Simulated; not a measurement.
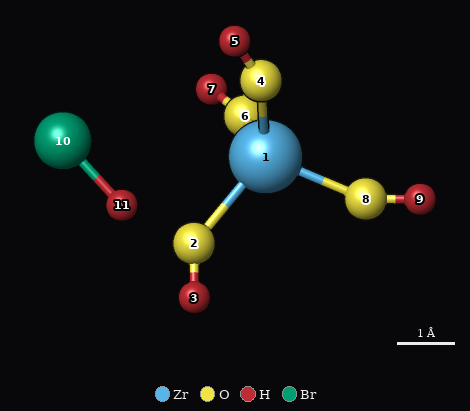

Figure 1. The starting structure (ball-and-stick view, seen at a tilt; atoms are numbered from 1 in the order of the input). Sticks mark near contacts. Bond lengths as drawn: Br–H 1.56 Å, H–O 0.97 Å and O–Zr 1.93 to 2.04 Å.

# Molecular dynamics of ZrH$_{5}$BrO$_{4}$ (part 1 of 3)

System: ZrH$_{5}$BrO$_{4}$.
Method: RKS PBE/def2-SVP.

It belongs to a series of runs on one base structure; here: dynamics from the highest image of the converged band. Figures and captions count atoms from 1; the log counts them from 0 in places.

The input
```yaml
crystal:
  periodic: [false, false, false]
  atoms:
    - { symbol: Zr, position_ang: [-0.213148, -0.256204, 0.103031] }
    - { symbol: O, position_ang: [-0.039951, 0.179705, 2.091657] }
    - { symbol: H, position_ang: [-0.341839, -0.137785, 2.959183] }
    - { symbol: O, position_ang: [1.524239, -0.57433, -0.679319] }
    - { symbol: H, position_ang: [2.397778, -0.268035, -0.963605] }
    - { symbol: O, position_ang: [-1.187481, 1.136992, -0.818621] }
    - { symbol: H, position_ang: [-1.236456, 2.051064, -1.135132] }
    - { symbol: O, position_ang: [-1.249705, -1.8825, -0.01266] }
    - { symbol: H, position_ang: [-1.608583, -2.686199, -0.413326] }
    - { symbol: Br, position_ang: [1.53921, 2.608993, 1.467183] }
    - { symbol: H, position_ang: [0.738138, 1.4027, 2.044709] }
basis:
  gaussian: { orbitals: def2-SVP }
hamiltonian:
  xc: pbe
md:
  timestep: 0.5
  n_steps: 200
  ensemble: nve
  temperature: 100.0
  initial_velocities: maxwell_boltzmann
  seed: 12010
```

Hardware: 4 threads of Arm Neoverse V1, 24 GiB of memory available, shared host.

Launch command:
```bash
dft run input.yaml --threads 4 --pin off --max-ram 5120MiB --backend cpu --events-out ev --progress --plain --runs-dir out
```

The program's output
```
Engine: dft, aarch64-unknown-linux-gnu
Functional definition: PBE
  parameter kappa = 0.804
  parameter beta = 0.06672455060314922
  exchange = pbe_x(kappa = kappa, mu = beta*pi^2/3)
  correlation = pbe_c(beta = beta)
1485 factors; their error is unknown
mean field evaluation 1: about -79547.7772 eV, gradient 1.1e2 eV
mean field evaluation 2: about -79360.7674 eV, gradient 3.1e2 eV
mean field evaluation 4: about -79568.2559 eV, gradient 3.1e1 eV
mean field evaluation 8: about -79570.1806 eV, gradient 5.4e-1 eV
mean field evaluation 16: about -79570.1032 eV, gradient 7.1e-4 eV
mean field -79570.10315719 eV, -2924.1473564738 hartree, gradient 4.4e-5 eV, S^2 0.000000; 0 other end points of the search recorded, 0 dependent functions left out
the calculation of the forces begins
reference -79570.10324416 eV, -2924.1473596696 hartree; 42, 42 occupied and 102, 102 virtual orbitals, 1485 factors
md step     0: t =     0.00 fs  T =   100.0 K  F+E_penalty+E_count = -79570.10315719 eV  E_kin = 0.116334 eV  conserved = -79569.98682319 eV  (31 SCF iters)
these checks for a lower state are left out or cut short: starts, cluster_reference, orbital_swaps, neighbouring_geometries, increment
1485 factors; their error is unknown
mean field -79570.10186523 eV, -2924.1473089949 hartree, gradient 2.2e-5 eV, S^2 0.000000; 0 other end points of the search recorded, 0 dependent functions left out
the calculation of the forces begins
reference -79570.10195216 eV, -2924.1473121897 hartree; 42, 42 occupied and 102, 102 virtual orbitals, 1485 factors
md step     1: t =     0.50 fs  T =    98.9 K  F+E_penalty+E_count = -79570.10186523 eV  E_kin = 0.115070 eV  conserved = -79569.98679500 eV  (30 SCF iters)
[... from here on the SCF iterations and repeated set-up lines of each step are left out, up to the last step ...]
md step     2: t =     1.00 fs  T =    96.1 K  F+E_penalty+E_count = -79570.09852971 eV  E_kin = 0.111816 eV  conserved = -79569.98671390 eV  (30 SCF iters)
md step     3: t =     1.50 fs  T =    92.7 K  F+E_penalty+E_count = -79570.09443626 eV  E_kin = 0.107816 eV  conserved = -79569.98661994 eV  (30 SCF iters)
md step     4: t =     2.00 fs  T =    89.8 K  F+E_penalty+E_count = -79570.09106476 eV  E_kin = 0.104507 eV  conserved = -79569.98655781 eV  (31 SCF iters)
md step     5: t =     2.50 fs  T =    88.4 K  F+E_penalty+E_count = -79570.08939437 eV  E_kin = 0.102839 eV  conserved = -79569.98655537 eV  (30 SCF iters)
md step     6: t =     3.00 fs  T =    88.4 K  F+E_penalty+E_count = -79570.08946683 eV  E_kin = 0.102855 eV  conserved = -79569.98661217 eV  (30 SCF iters)
md step     7: t =     3.50 fs  T =    89.1 K  F+E_penalty+E_count = -79570.09039191 eV  E_kin = 0.103691 eV  conserved = -79569.98670082 eV  (30 SCF iters)
md step     8: t =     4.00 fs  T =    89.4 K  F+E_penalty+E_count = -79570.09078091 eV  E_kin = 0.104003 eV  conserved = -79569.98677769 eV  (30 SCF iters)
md step     9: t =     4.50 fs  T =    88.2 K  F+E_penalty+E_count = -79570.08941915 eV  E_kin = 0.102615 eV  conserved = -79569.98680443 eV  (29 SCF iters)
md step    10: t =     5.00 fs  T =    85.2 K  F+E_penalty+E_count = -79570.08586869 eV  E_kin = 0.099104 eV  conserved = -79569.98676495 eV  (30 SCF iters)
md step    11: t =     5.50 fs  T =    80.8 K  F+E_penalty+E_count = -79570.08071717 eV  E_kin = 0.094041 eV  conserved = -79569.98667601 eV  (30 SCF iters)
md step    12: t =     6.00 fs  T =    76.3 K  F+E_penalty+E_count = -79570.07531862 eV  E_kin = 0.088738 eV  conserved = -79569.98658079 eV  (30 SCF iters)
md step    13: t =     6.50 fs  T =    72.7 K  F+E_penalty+E_count = -79570.07112247 eV  E_kin = 0.084594 eV  conserved = -79569.98652878 eV  (30 SCF iters)
md step    14: t =     7.00 fs  T =    70.8 K  F+E_penalty+E_count = -79570.06892024 eV  E_kin = 0.082373 eV  conserved = -79569.98654698 eV  (30 SCF iters)
md step    15: t =     7.50 fs  T =    70.3 K  F+E_penalty+E_count = -79570.06843231 eV  E_kin = 0.081808 eV  conserved = -79569.98662463 eV  (30 SCF iters)
md step    16: t =     8.00 fs  T =    70.3 K  F+E_penalty+E_count = -79570.06847472 eV  E_kin = 0.081756 eV  conserved = -79569.98671877 eV  (30 SCF iters)
md step    17: t =     8.50 fs  T =    69.5 K  F+E_penalty+E_count = -79570.06761314 eV  E_kin = 0.080834 eV  conserved = -79569.98677952 eV  (30 SCF iters)
md step    18: t =     9.00 fs  T =    67.2 K  F+E_penalty+E_count = -79570.06492731 eV  E_kin = 0.078151 eV  conserved = -79569.98677679 eV  (30 SCF iters)
md step    19: t =     9.50 fs  T =    63.4 K  F+E_penalty+E_count = -79570.06047581 eV  E_kin = 0.073762 eV  conserved = -79569.98671408 eV  (30 SCF iters)
md step    20: t =    10.00 fs  T =    59.0 K  F+E_penalty+E_count = -79570.05524555 eV  E_kin = 0.068622 eV  conserved = -79569.98662387 eV  (32 SCF iters)
md step    21: t =    10.50 fs  T =    55.1 K  F+E_penalty+E_count = -79570.05065013 eV  E_kin = 0.064100 eV  conserved = -79569.98654991 eV  (30 SCF iters)
md step    22: t =    11.00 fs  T =    52.7 K  F+E_penalty+E_count = -79570.04784769 eV  E_kin = 0.061321 eV  conserved = -79569.98652637 eV  (30 SCF iters)
md step    23: t =    11.50 fs  T =    52.1 K  F+E_penalty+E_count = -79570.04720427 eV  E_kin = 0.060640 eV  conserved = -79569.98656396 eV  (30 SCF iters)
md step    24: t =    12.00 fs  T =    52.9 K  F+E_penalty+E_count = -79570.04813360 eV  E_kin = 0.061489 eV  conserved = -79569.98664450 eV  (30 SCF iters)
md step    25: t =    12.50 fs  T =    53.8 K  F+E_penalty+E_count = -79570.04937585 eV  E_kin = 0.062645 eV  conserved = -79569.98673071 eV  (30 SCF iters)
md step    26: t =    13.00 fs  T =    54.0 K  F+E_penalty+E_count = -79570.04958105 eV  E_kin = 0.062799 eV  conserved = -79569.98678201 eV  (30 SCF iters)
md step    27: t =    13.50 fs  T =    52.6 K  F+E_penalty+E_count = -79570.04794330 eV  E_kin = 0.061171 eV  conserved = -79569.98677271 eV  (30 SCF iters)
md step    28: t =    14.00 fs  T =    49.8 K  F+E_penalty+E_count = -79570.04459863 eV  E_kin = 0.057893 eV  conserved = -79569.98670536 eV  (30 SCF iters)
md step    29: t =    14.50 fs  T =    46.4 K  F+E_penalty+E_count = -79570.04058123 eV  E_kin = 0.053969 eV  conserved = -79569.98661216 eV  (30 SCF iters)
md step    30: t =    15.00 fs  T =    43.7 K  F+E_penalty+E_count = -79570.03732273 eV  E_kin = 0.050782 eV  conserved = -79569.98654111 eV  (30 SCF iters)
md step    31: t =    15.50 fs  T =    42.5 K  F+E_penalty+E_count = -79570.03591729 eV  E_kin = 0.049388 eV  conserved = -79569.98652946 eV  (30 SCF iters)
md step    32: t =    16.00 fs  T =    42.9 K  F+E_penalty+E_count = -79570.03654349 eV  E_kin = 0.049960 eV  conserved = -79569.98658377 eV  (30 SCF iters)
md step    33: t =    16.50 fs  T =    44.4 K  F+E_penalty+E_count = -79570.03836841 eV  E_kin = 0.051694 eV  conserved = -79569.98667417 eV  (30 SCF iters)
md step    34: t =    17.00 fs  T =    45.8 K  F+E_penalty+E_count = -79570.04000206 eV  E_kin = 0.053249 eV  conserved = -79569.98675266 eV  (31 SCF iters)
md step    35: t =    17.50 fs  T =    46.0 K  F+E_penalty+E_count = -79570.04023770 eV  E_kin = 0.053459 eV  conserved = -79569.98677893 eV  (30 SCF iters)
md step    36: t =    18.00 fs  T =    44.6 K  F+E_penalty+E_count = -79570.03867116 eV  E_kin = 0.051929 eV  conserved = -79569.98674167 eV  (30 SCF iters)
md step    37: t =    18.50 fs  T =    42.3 K  F+E_penalty+E_count = -79570.03588052 eV  E_kin = 0.049219 eV  conserved = -79569.98666156 eV  (31 SCF iters)
md step    38: t =    19.00 fs  T =    40.0 K  F+E_penalty+E_count = -79570.03310993 eV  E_kin = 0.046531 eV  conserved = -79569.98657901 eV  (30 SCF iters)
md step    39: t =    19.50 fs  T =    38.8 K  F+E_penalty+E_count = -79570.03164706 eV  E_kin = 0.045114 eV  conserved = -79569.98653299 eV  (32 SCF iters)
md step    40: t =    20.00 fs  T =    39.3 K  F+E_penalty+E_count = -79570.03221136 eV  E_kin = 0.045667 eV  conserved = -79569.98654437 eV  (32 SCF iters)
md step    41: t =    20.50 fs  T =    41.3 K  F+E_penalty+E_count = -79570.03462769 eV  E_kin = 0.048020 eV  conserved = -79569.98660735 eV  (31 SCF iters)
md step    42: t =    21.00 fs  T =    44.0 K  F+E_penalty+E_count = -79570.03791485 eV  E_kin = 0.051221 eV  conserved = -79569.98669336 eV  (33 SCF iters)
md step    43: t =    21.50 fs  T =    46.4 K  F+E_penalty+E_count = -79570.04073239 eV  E_kin = 0.053969 eV  conserved = -79569.98676359 eV  (32 SCF iters)
md step    44: t =    22.00 fs  T =    47.5 K  F+E_penalty+E_count = -79570.04198773 eV  E_kin = 0.055202 eV  conserved = -79569.98678556 eV  (31 SCF iters)
md step    45: t =    22.50 fs  T =    46.9 K  F+E_penalty+E_count = -79570.04134193 eV  E_kin = 0.054594 eV  conserved = -79569.98674808 eV  (31 SCF iters)
md step    46: t =    23.00 fs  T =    45.3 K  F+E_penalty+E_count = -79570.03937969 eV  E_kin = 0.052711 eV  conserved = -79569.98666858 eV  (31 SCF iters)
md step    47: t =    23.50 fs  T =    43.6 K  F+E_penalty+E_count = -79570.03733429 eV  E_kin = 0.050748 eV  conserved = -79569.98658673 eV  (31 SCF iters)
md step    48: t =    24.00 fs  T =    42.9 K  F+E_penalty+E_count = -79570.03646727 eV  E_kin = 0.049921 eV  conserved = -79569.98654615 eV  (32 SCF iters)
md step    49: t =    24.50 fs  T =    43.7 K  F+E_penalty+E_count = -79570.03740136 eV  E_kin = 0.050832 eV  conserved = -79569.98656945 eV  (32 SCF iters)
md step    50: t =    25.00 fs  T =    45.7 K  F+E_penalty+E_count = -79570.03977615 eV  E_kin = 0.053131 eV  conserved = -79569.98664472 eV  (31 SCF iters)
md step    51: t =    25.50 fs  T =    47.9 K  F+E_penalty+E_count = -79570.04243277 eV  E_kin = 0.055701 eV  conserved = -79569.98673156 eV  (31 SCF iters)
md step    52: t =    26.00 fs  T =    49.2 K  F+E_penalty+E_count = -79570.04403075 eV  E_kin = 0.057246 eV  conserved = -79569.98678450 eV  (31 SCF iters)
md step    53: t =    26.50 fs  T =    49.0 K  F+E_penalty+E_count = -79570.04374805 eV  E_kin = 0.056971 eV  conserved = -79569.98677746 eV  (31 SCF iters)
md step    54: t =    27.00 fs  T =    47.3 K  F+E_penalty+E_count = -79570.04168695 eV  E_kin = 0.054971 eV  conserved = -79569.98671590 eV  (31 SCF iters)
md step    55: t =    27.50 fs  T =    44.8 K  F+E_penalty+E_count = -79570.03879564 eV  E_kin = 0.052164 eV  conserved = -79569.98663143 eV  (30 SCF iters)
md step    56: t =    28.00 fs  T =    42.8 K  F+E_penalty+E_count = -79570.03638303 eV  E_kin = 0.049819 eV  conserved = -79569.98656450 eV  (31 SCF iters)
md step    57: t =    28.50 fs  T =    42.1 K  F+E_penalty+E_count = -79570.03549286 eV  E_kin = 0.048948 eV  conserved = -79569.98654453 eV  (31 SCF iters)
md step    58: t =    29.00 fs  T =    42.9 K  F+E_penalty+E_count = -79570.03643999 eV  E_kin = 0.049862 eV  conserved = -79569.98657848 eV  (32 SCF iters)
md step    59: t =    29.50 fs  T =    44.7 K  F+E_penalty+E_count = -79570.03869902 eV  E_kin = 0.052050 eV  conserved = -79569.98664929 eV  (31 SCF iters)
md step    60: t =    30.00 fs  T =    46.8 K  F+E_penalty+E_count = -79570.04116921 eV  E_kin = 0.054445 eV  conserved = -79569.98672428 eV  (31 SCF iters)
md step    61: t =    30.50 fs  T =    48.1 K  F+E_penalty+E_count = -79570.04268658 eV  E_kin = 0.055918 eV  conserved = -79569.98676878 eV  (31 SCF iters)
md step    62: t =    31.00 fs  T =    48.0 K  F+E_penalty+E_count = -79570.04256585 eV  E_kin = 0.055805 eV  conserved = -79569.98676086 eV  (31 SCF iters)
md step    63: t =    31.50 fs  T =    46.6 K  F+E_penalty+E_count = -79570.04093908 eV  E_kin = 0.054237 eV  conserved = -79569.98670235 eV  (31 SCF iters)
md step    64: t =    32.00 fs  T =    44.8 K  F+E_penalty+E_count = -79570.03871991 eV  E_kin = 0.052099 eV  conserved = -79569.98662079 eV  (33 SCF iters)
md step    65: t =    32.50 fs  T =    43.5 K  F+E_penalty+E_count = -79570.03717157 eV  E_kin = 0.050614 eV  conserved = -79569.98655801 eV  (31 SCF iters)
md step    66: t =    33.00 fs  T =    43.6 K  F+E_penalty+E_count = -79570.03726076 eV  E_kin = 0.050712 eV  conserved = -79569.98654846 eV  (30 SCF iters)
md step    67: t =    33.50 fs  T =    45.2 K  F+E_penalty+E_count = -79570.03913123 eV  E_kin = 0.052532 eV  conserved = -79569.98659895 eV  (31 SCF iters)
md step    68: t =    34.00 fs  T =    47.6 K  F+E_penalty+E_count = -79570.04200283 eV  E_kin = 0.055319 eV  conserved = -79569.98668347 eV  (31 SCF iters)
md step    69: t =    34.50 fs  T =    49.7 K  F+E_penalty+E_count = -79570.04457089 eV  E_kin = 0.057813 eV  conserved = -79569.98675782 eV  (31 SCF iters)
md step    70: t =    35.00 fs  T =    50.6 K  F+E_penalty+E_count = -79570.04568445 eV  E_kin = 0.058900 eV  conserved = -79569.98678455 eV  (31 SCF iters)
md step    71: t =    35.50 fs  T =    50.0 K  F+E_penalty+E_count = -79570.04492400 eV  E_kin = 0.058171 eV  conserved = -79569.98675258 eV  (32 SCF iters)
md step    72: t =    36.00 fs  T =    48.2 K  F+E_penalty+E_count = -79570.04277697 eV  E_kin = 0.056096 eV  conserved = -79569.98668066 eV  (31 SCF iters)
md step    73: t =    36.50 fs  T =    46.2 K  F+E_penalty+E_count = -79570.04035243 eV  E_kin = 0.053747 eV  conserved = -79569.98660558 eV  (31 SCF iters)
md step    74: t =    37.00 fs  T =    44.9 K  F+E_penalty+E_count = -79570.03881641 eV  E_kin = 0.052254 eV  conserved = -79569.98656217 eV  (32 SCF iters)
md step    75: t =    37.50 fs  T =    44.9 K  F+E_penalty+E_count = -79570.03884614 eV  E_kin = 0.052278 eV  conserved = -79569.98656855 eV  (31 SCF iters)
md step    76: t =    38.00 fs  T =    46.2 K  F+E_penalty+E_count = -79570.04034532 eV  E_kin = 0.053726 eV  conserved = -79569.98661944 eV  (32 SCF iters)
md step    77: t =    38.50 fs  T =    48.0 K  F+E_penalty+E_count = -79570.04252160 eV  E_kin = 0.055831 eV  conserved = -79569.98669028 eV  (31 SCF iters)
md step    78: t =    39.00 fs  T =    49.4 K  F+E_penalty+E_count = -79570.04426767 eV  E_kin = 0.057519 eV  conserved = -79569.98674855 eV  (32 SCF iters)
md step    79: t =    39.50 fs  T =    49.8 K  F+E_penalty+E_count = -79570.04467708 eV  E_kin = 0.057912 eV  conserved = -79569.98676558 eV  (32 SCF iters)
md step    80: t =    40.00 fs  T =    48.8 K  F+E_penalty+E_count = -79570.04348644 eV  E_kin = 0.056756 eV  conserved = -79569.98673089 eV  (31 SCF iters)
md step    81: t =    40.50 fs  T =    46.9 K  F+E_penalty+E_count = -79570.04123742 eV  E_kin = 0.054579 eV  conserved = -79569.98665818 eV  (31 SCF iters)
md step    82: t =    41.00 fs  T =    45.1 K  F+E_penalty+E_count = -79570.03905509 eV  E_kin = 0.052473 eV  conserved = -79569.98658251 eV  (31 SCF iters)
md step    83: t =    41.50 fs  T =    44.3 K  F+E_penalty+E_count = -79570.03810424 eV  E_kin = 0.051561 eV  conserved = -79569.98654328 eV  (30 SCF iters)
md step    84: t =    42.00 fs  T =    45.1 K  F+E_penalty+E_count = -79570.03898382 eV  E_kin = 0.052421 eV  conserved = -79569.98656254 eV  (30 SCF iters)
md step    85: t =    42.50 fs  T =    47.1 K  F+E_penalty+E_count = -79570.04139491 eV  E_kin = 0.054764 eV  conserved = -79569.98663053 eV  (31 SCF iters)
md step    86: t =    43.00 fs  T =    49.5 K  F+E_penalty+E_count = -79570.04429238 eV  E_kin = 0.057582 eV  conserved = -79569.98671069 eV  (32 SCF iters)
md step    87: t =    43.50 fs  T =    51.3 K  F+E_penalty+E_count = -79570.04644505 eV  E_kin = 0.059684 eV  conserved = -79569.98676069 eV  (32 SCF iters)
md step    88: t =    44.00 fs  T =    51.9 K  F+E_penalty+E_count = -79570.04708419 eV  E_kin = 0.060328 eV  conserved = -79569.98675634 eV  (32 SCF iters)
```

Time and hardware: the PBE/def2-SVP dynamics run behind this (11 atoms in its input) needed 7.9 min of wall time on 4 threads of Arm Neoverse V1. The machine was shared, so the time is rough. The program was a development build.
